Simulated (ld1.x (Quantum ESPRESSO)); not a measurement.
# Nickel: generating and testing an ultrasoft potential

Do these settings give a usable potential? It is generated, then checked for transferability, scattering, ghosts and hardness.

Program: ld1.x (Quantum ESPRESSO) 7.5. Reference atom: PBEsol, scalar-relativistic, spherical and spin-unpolarised. All values are calculated.

## 1. The atom and the settings

Typed settings, in words:

* element: nickel (Ni, Z = 28)
* type: ultrasoft
* frozen core: [Ar]
* valence charge: 10
* reference configuration: 3d8 4s2 4p0
* partial waves: 4s (bound): rcut 2.15, rcutus 2.40 bohr; 4s channel at -0.1 Ry: rcut 2.15, rcutus 2.40 bohr; 4p (bound, empty): rcut 3.00, rcutus 3.65 bohr; 4p channel at 1.8 Ry: rcut 3.00, rcutus 3.65 bohr; 3d (bound): rcut 1.30, rcutus 1.40 bohr; 3d channel at 3.95 Ry: rcut 1.30, rcutus 1.40 bohr; 4f channel at -0.05 Ry: rcut 2.70, rcutus 3.55 bohr; 4f channel at 1.65 Ry: rcut 2.70, rcutus 3.55 bohr
* local potential: all-electron potential smoothed inside 1.50 bohr (lloc = -1)
* core correction: a·sin(br)/r model core inside 0.70 bohr
* augmentation charge: built from norm-conserving waves at rcut, not smoothed further

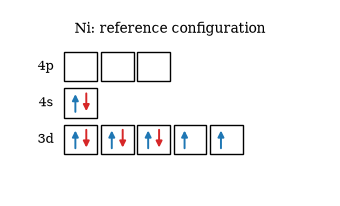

The outer shells as boxes. The arrows follow Hund's rule for the drawing; the calculation itself is spin-unpolarised.

## 2. Generation

File Ni.in:

```
 &input
   title='Ni', zed=28., rel=1, dft='PBESOL', iswitch=3,
   config='[Ar] 3d8 4s2 4p0 4f-2',
   nld=4, rlderiv=3.95, eminld=-3.0, emaxld=5.0, deld=0.02
 /
 &inputp
   pseudotype=3, tm=.true., lloc=-1, rcloc=1.50,
   nlcc=.true., rcore=0.70,
   file_pseudopw='Ni.UPF', file_wfcaegen='ae.wfc', file_wfcncgen='nc.wfc', file_beta='beta', file_chi='chi', file_wfcusgen='us.wfc'
 /
8
4S  1  0   2.00   0.00  2.15  2.40  0.0
4S  1  0   0.00  -0.10  2.15  2.40  0.0
4P  2  1   0.00   0.00  3.00  3.65  0.0
4P  2  1   0.00   1.80  3.00  3.65  0.0
3D  3  2   8.00   0.00  1.30  1.40  0.0
3D  3  2   0.00   3.95  1.30  1.40  0.0
4F  4  3  -2.00  -0.05  2.70  3.55  0.0
4F  4  3  -2.00   1.65  2.70  3.55  0.0
 &test
   configts(1)='3d8 4s2 4p0'
 /
```

On the command line:

```bash
$ ld1.x < Ni.in > Ni.out
```

The output, Ni.out (without the banner and most projector matrices):

```text
     Program LD1 v.7.5
     --------------------------- All-electron run ----------------------------

     Ni
     scalar relativistic calculation

     atomic number is 28.00
     dft =PBESOL   lsd =0 sic =0 latt =0  beta=0.20 tr2=1.0E-14
     Exchange-correlation= PBESOL
                           (   1   4  10   8   0   0   0)
     mesh =1195 r(mesh) =  98.77016 a.u. xmin = -7.00 dx = 0.01250
     1 Ry =  13.60569312 eV, c = 137.03599908

     n l     nl                  e(Ry)          e(Ha)          e(eV)
     1 0     1S 1( 2.00)      -603.0081      -301.5041     -8204.3437
     2 0     2S 1( 2.00)       -72.0919       -36.0459      -980.8602
     2 1     2P 1( 6.00)       -62.0452       -31.0226      -844.1684
     3 0     3S 1( 2.00)        -8.1420        -4.0710      -110.7772
     3 1     3P 1( 6.00)        -5.2371        -2.6186       -71.2545
     3 2     3D 1( 8.00)        -0.6542        -0.3271        -8.9004
     4 0     4S 1( 2.00)        -0.4162        -0.2081        -5.6621
     4 1     4P 1( 0.00)        -0.0876        -0.0438        -1.1922

     final scf error:  5.1E-15 reached in  39 iterations

     Etot =   -3038.473244 Ry,   -1519.236622 Ha,  -41340.534517 eV

     Ekin =    3080.334450 Ry,    1540.167225 Ha,   41910.085242 eV
     Encl =   -7295.645835 Ry,   -3647.822917 Ha,  -99262.318363 eV
     Eh   =    1300.641018 Ry,     650.320509 Ha,   17696.122551 eV
     Exc  =    -123.802877 Ry,     -61.901438 Ha,   -1684.423945 eV

     normalization and overlap integrals

     s(1S/1S) =  1.000000  <r> =   0.0541  <r2> =    0.0039  r(max) =   0.0353
     s(2S/2S) =  1.000000  <r> =   0.2451  <r2> =    0.0709  r(max) =   0.2055
     s(2P/2P) =  1.000000  <r> =   0.2154  <r2> =    0.0570  r(max) =   0.1641
     s(3S/3S) =  1.000000  <r> =   0.7406  <r2> =    0.6339  r(max) =   0.6410
     s(3P/3P) =  1.000000  <r> =   0.7790  <r2> =    0.7171  r(max) =   0.6491
     s(3D/3D) =  1.000000  <r> =   1.0113  <r2> =    1.3894  r(max) =   0.6252
     s(4S/4S) =  1.000000  <r> =   2.7945  <r2> =    9.1358  r(max) =   2.2374
     s(4P/4P) =  1.000000  <r> =   4.3319  <r2> =   22.9842  r(max) =   3.1355

     ------------------------ End of All-electron run ------------------------

     --------------------- Generating US pseudopotential ---------------------

      Generating local potential from pseudized AE potential:
      Matching radius rcloc =   1.5000

      Local pseudo, rcloc= 1.519 Estimated cut-off energy=    10.77 Ry

      Computing core charge for nlcc:

       r > 0.71 : true rho core
       r < 0.71 : rho core = a sin(br)/r    a=  21.66  b=   3.17

      Integrated core pseudo-charge :   8.98

      Wfc   4S  rcut= 2.155  Using Troullier-Martins method
      Wfc-us  4S rcutus= 2.382  Estimated cut-off energy=     7.97 Ry

      Wfc   4S  rcut= 2.155  Using Troullier-Martins method
      Wfc-us  4S rcutus= 2.382  Estimated cut-off energy=     8.53 Ry

      Wfc   4P  rcut= 2.983  Using Troullier-Martins method
      Wfc-us  4P rcutus= 3.643  Estimated cut-off energy=     5.74 Ry

      Wfc   4P  rcut= 2.983  Using Troullier-Martins method
      Wfc-us  4P rcutus= 3.643  Estimated cut-off energy=    12.63 Ry

      Wfc   3D  rcut= 1.307  Using Troullier-Martins method
      Wfc-us  3D rcutus= 1.409  Estimated cut-off energy=    58.56 Ry

      Wfc   3D  rcut= 1.307  Using Troullier-Martins method
      Wfc-us  3D rcutus= 1.409  Estimated cut-off energy=    49.75 Ry

      Wfc   4F  rcut= 2.699  Using Troullier-Martins method
      Wfc-us  4F rcutus= 3.553  Estimated cut-off energy=    10.85 Ry

      Wfc   4F  rcut= 2.699  Using Troullier-Martins method
      Wfc-us  4F rcutus= 3.553  Estimated cut-off energy=    12.67 Ry

     ------------------- End of pseudopotential generation -------------------

     [... the all-electron block is printed once more ...]


     Computing logarithmic derivative in   3.95138
     Computing logarithmic derivative in   3.95138
     Computing the partial wave expansion
     R is outside the sphere for l=    0 j= 0.00
     R is outside the sphere for l=    0 j= 0.00
     R is outside the sphere for l=    1 j= 0.00
     R is outside the sphere for l=    1 j= 0.00
     R is outside the sphere for l=    2 j= 0.00
     R is outside the sphere for l=    2 j= 0.00
     R is outside the sphere for l=    3 j= 0.00
     R is outside the sphere for l=    3 j= 0.00

     ---------------------- Testing the pseudopotential ----------------------

     Ni
     scalar relativistic calculation

     atomic number is 28.00   valence charge is 10.00
     dft =PBESOL   lsd =0 sic =0 latt =0  beta=0.20 tr2=1.0E-14
     mesh =1195 r(mesh) =  98.77016 xmin = -7.00 dx = 0.01250

     n l     nl             e AE (Ry)        e PS (Ry)    De AE-PS (Ry)
     3 2     3D   1( 8.00)       -0.65417       -0.65417        0.00000
     1 0     4S   1( 2.00)       -0.41616       -0.41616        0.00000
     2 1     4P   1( 0.00)       -0.08762       -0.08762        0.00000

     eps = 2.1E-16  iter =  4

     Etot =   -3038.473244 Ry,   -1519.236622 Ha,  -41340.534517 eV
     Etotps =   -93.867563 Ry,     -46.933781 Ha,   -1277.133254 eV

     Ekin =      36.089436 Ry,      18.044718 Ha,     491.021787 eV
     Encl =    -182.777850 Ry,     -91.388925 Ha,   -2486.819343 eV
     Ehrt =      72.403326 Ry,      36.201663 Ha,     985.097441 eV
     Ecxc =     -35.670898 Ry,     -17.835449 Ha,    -485.327290 eV
     (Ecc =     -17.264846 Ry,      -8.632423 Ha,    -234.900198 eV)
     Epseu=      16.088423 Ry,       8.044212 Ha,     218.894150 eV

     ---------------------- End of pseudopotential test ----------------------
```

It took 1.2 s on 1 thread of Neoverse-V2, shared host. This counts the later configuration tests of the new file too.

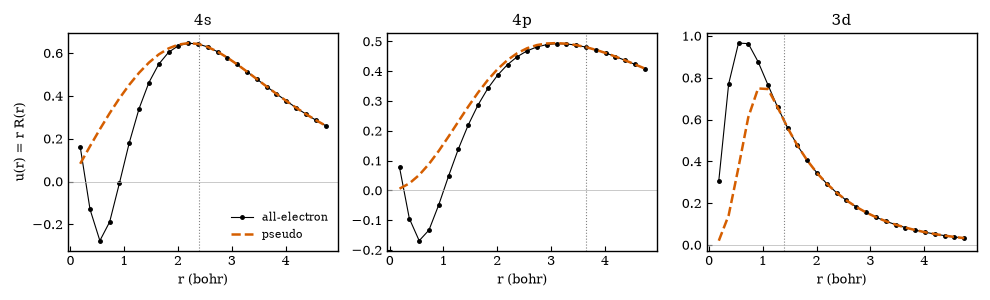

Bound waves of the atom and their pseudo partners (4s, 4p, 3d), with the matching radii dotted. The curves join 26 sampled radii, too few to resolve the innermost nodes.

## 3. Testing the new file in other configurations

File Ni.test.in:

```
 &input
   title='Ni', zed=28., rel=1, dft='PBESOL', iswitch=2,
   config='[Ar] 3d8 4s2 4p0 4f-2'
 /
 &test
   file_pseudo='Ni.UPF', nconf=8,
   configts(1)='3d8 4s2 4p0',
   configts(2)='3d8 4s1 4p0',
   configts(3)='3d8 4s0 4p0',
   configts(4)='3d7 4s0 4p0',
   configts(5)='3d9 4s1 4p0',
   configts(6)='3d8 4s1 4p1',
   configts(7)='3d7 4s2 4p1',
   configts(8)='3d6 4s0 4p0'
 /
```

On the command line:

```bash
$ ld1.x < Ni.test.in > Ni.test.out
```

Ni.test.out, the pseudopotential blocks, each with the warnings that came before it:

```text
     ---------------------- Testing the pseudopotential ----------------------

     Ni
     scalar relativistic calculation

     atomic number is 28.00   valence charge is 10.00
     dft =PBESOL   lsd =0 sic =0 latt =0  beta=0.20 tr2=1.0E-14
     mesh =1195 r(mesh) =  98.77016 xmin = -7.00 dx = 0.01250

     n l     nl             e AE (Ry)        e PS (Ry)    De AE-PS (Ry)
     3 2     3D   1( 8.00)       -0.65417       -0.65417        0.00000
     1 0     4S   1( 2.00)       -0.41616       -0.41616        0.00000
     2 1     4P   1( 0.00)       -0.08762       -0.08762        0.00000

     eps = 2.3E-16  iter =  4

     Etot =   -3038.473244 Ry,   -1519.236622 Ha,  -41340.534517 eV
     Etotps =   -93.867563 Ry,     -46.933781 Ha,   -1277.133254 eV

     Ekin =      36.089436 Ry,      18.044718 Ha,     491.021787 eV
     Encl =    -182.777850 Ry,     -91.388925 Ha,   -2486.819343 eV
     Ehrt =      72.403326 Ry,      36.201663 Ha,     985.097441 eV
     Ecxc =     -35.670898 Ry,     -17.835449 Ha,    -485.327290 eV
     (Ecc =     -17.264846 Ry,      -8.632423 Ha,    -234.900198 eV)
     Epseu=      16.088423 Ry,       8.044212 Ha,     218.894150 eV

     ---------------------- End of pseudopotential test ----------------------

     Warning: n=2, l=1 expected 0 nodes, found 1
     ---------------------- Testing the pseudopotential ----------------------

     Ni
     [...]
     n l     nl             e AE (Ry)        e PS (Ry)    De AE-PS (Ry)
     3 2     3D   1( 8.00)       -1.31961       -1.31419       -0.00542  !
     1 0     4S   1( 1.00)       -0.96845       -0.96983        0.00138
     2 1     4P   1( 0.00)       -0.55314       -0.57760        0.02446  !

     eps = 9.7E-15  iter =  8

     Etot =   -3037.787020 Ry,   -1518.893510 Ha,  -41331.197968 eV
     Etotps =   -93.180715 Ry,     -46.590357 Ha,   -1267.788209 eV
     dEtot_ae =       0.686224 Ry
     dEtot_ps =       0.686848 Ry,   Delta E=      -0.000624 Ry

     [...]
     ---------------------- End of pseudopotential test ----------------------

     ---------------------- Testing the pseudopotential ----------------------

     Ni
     [...]
     n l     nl             e AE (Ry)        e PS (Ry)    De AE-PS (Ry)
     3 2     3D   1( 8.00)       -2.08291       -2.07213       -0.01078  !
     1 0     4S   1( 0.00)       -1.57641       -1.58120        0.00480
     2 1     4P   1( 0.00)       -1.08772       -1.08772        0.00000

     eps = 7.3E-15  iter = 12

     Etot =   -3036.518386 Ry,   -1518.259193 Ha,  -41313.937317 eV
     Etotps =   -91.909085 Ry,     -45.954542 Ha,   -1250.486805 eV
     dEtot_ae =       1.954858 Ry
     dEtot_ps =       1.958478 Ry,   Delta E=      -0.003620 Ry

     [...]
     ---------------------- End of pseudopotential test ----------------------

     Warning: n=3, l=2 expected 0 nodes, found 1
     ---------------------- Testing the pseudopotential ----------------------

     Ni
     [...]
     n l     nl             e AE (Ry)        e PS (Ry)    De AE-PS (Ry)
     3 2     3D   1( 7.00)       -3.45662       -3.59206        0.13545  !
     1 0     4S   1( 0.00)       -2.43992       -2.48173        0.04182  !
     2 1     4P   1( 0.00)       -1.84973       -1.73097       -0.11876  !

     eps = 4.2E-15  iter =  9

     Etot =   -3033.766837 Ry,   -1516.883419 Ha,  -41276.500594 eV
     Etotps =   -89.099923 Ry,     -44.549962 Ha,   -1212.266216 eV
     dEtot_ae =       4.706407 Ry
     dEtot_ps =       4.767639 Ry,   Delta E=      -0.061233 Ry

     [...]
     ---------------------- End of pseudopotential test ----------------------
```

4 tests gave no usable energy difference (3d9 4s1 4p0; 3d8 4s1 4p1; 3d7 4s2 4p1; 3d6 4s0 4p0); the test run stopped with "negative rho".

Energies count from the reference configuration 3d8 4s2 4p0; the error is all-electron less pseudo. A star marks tests that logged a warning.

| valence configuration | charge | ΔE all-electron (eV) | error AE − PS (meV) |
| --- | --- | --- | --- |
| 3d8 4s1 4p0 * | +1 | 9.337 | -8.5 |
| 3d8 4s0 4p0 | +2 | 26.597 | -49 |
| 3d7 4s0 4p0 * | +3 | 64.034 | -833 |

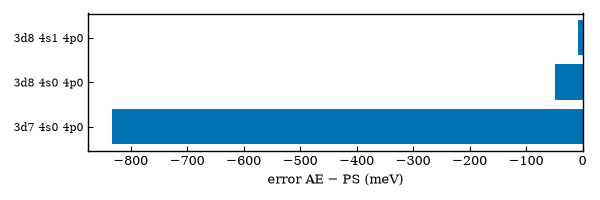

Error of the potential in each test configuration.

## 4. Does it scatter like the atom?

Taken from the files of the generation run. The phase is arctan(r·u′/u) with u = r·R, unwrapped, with energies in Ry. A pole is an energy at which the radial function vanishes at the test radius. The pseudo phase is shifted by a multiple of π to meet the all-electron one at the reference energy. Levels narrower than the energy grid can be missing from the poles. Left out: p, f, where the overlap operator is not positive , so their phases aren't trusted. The last column is the largest difference on the grid between −1 and +1 Ry.

| channel | radius (bohr) | reference (Ry) | poles AE | poles PS | window around the reference with phases within 0.05 rad (Ry) | largest difference near zero (rad) |
| --- | --- | --- | --- | --- | --- | --- |
| s | 3.95 | -0.42 | -0.17, 2.69 | -0.17, 1.43, 2.73 | below 1.4 | 0.001 |
| d | 3.95 | -0.65 | -0.64, 1.49, 4.62 | -0.64, 1.69 | below 0.3 | 0.220 |

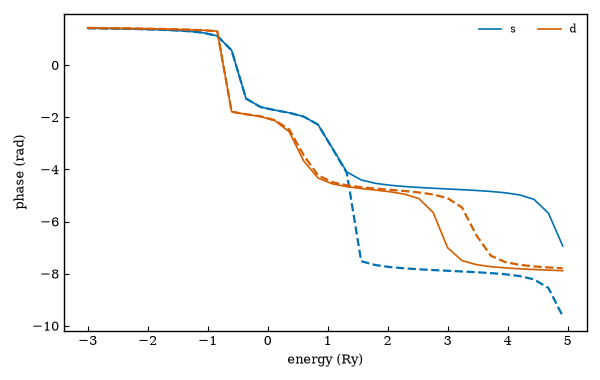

All-electron (solid) and pseudo (dashed) phases against energy.

## 5. Cutoff and ghost test in a Bessel basis

A separate test, outside the generator: the pseudo-atom's Hamiltonian at the reference potential is diagonalised in spherical Bessel functions j_l(qr) that vanish at 20 bohr, with q² up to the cutoff.

Even at 400 Ry an occupied level stays 719 mRy from its reference, so no cutoffs are read; the levels have long settled, so the basis size isn't the cause: the level found isn't the valence state, or the test fails for this file. The basis also finds a d level at -2.39 Ry, below the valence levels, which may be a ghost. The overlap operator is not positive in p, f (lowest eigenvalue -3.664), so the test is not defined there. The ghost test is not conclusive.

## 6. Results

```
                                                quantity                                                                         value
                                                 cutoffs                                                                not determined
                                            bound ghosts                                                                not determined
                            largest test error (AE − PS)  -833 meV, for 3d7 4s0 4p0 (one of 2 tests with a warning) (4 tests unsolved)
largest phase difference near zero energy, channels read                                                                     0.220 rad
         lowest eigenvalue of the overlap (Bessel basis)                                                                    -3.664 (f)
```

The overlap operator is not positive definite in p, f, so a plane-wave run would break down once the basis is large enough. By total energies transferability is poor: the largest error is 833 meV on 64.0 eV, for 3d7 4s0 4p0. That test lies far up in energy; among those under 40 eV, nearer to bonding, the largest error is 49 meV. The test run broke off, so later configurations gave nothing; the verdict rests on few tests. Even at 400 Ry an occupied level stays 719 mRy from its reference, so no cutoffs are read; the levels have long settled, so the basis size isn't the cause: the level found isn't the valence state, or the test fails for this file. The basis also finds a d level at -2.39 Ry, below the valence levels, which may be a ghost. Ghosts could not be judged. Near zero energy the largest phase difference among the channels read is 0.22 rad, in the d channel. The pseudo curves have a pole with no partner nearby in the atom's: s at 1.43 Ry. At positive energy that is a spurious or a displaced resonance. All of this concerns the isolated atom, not yet a solid.
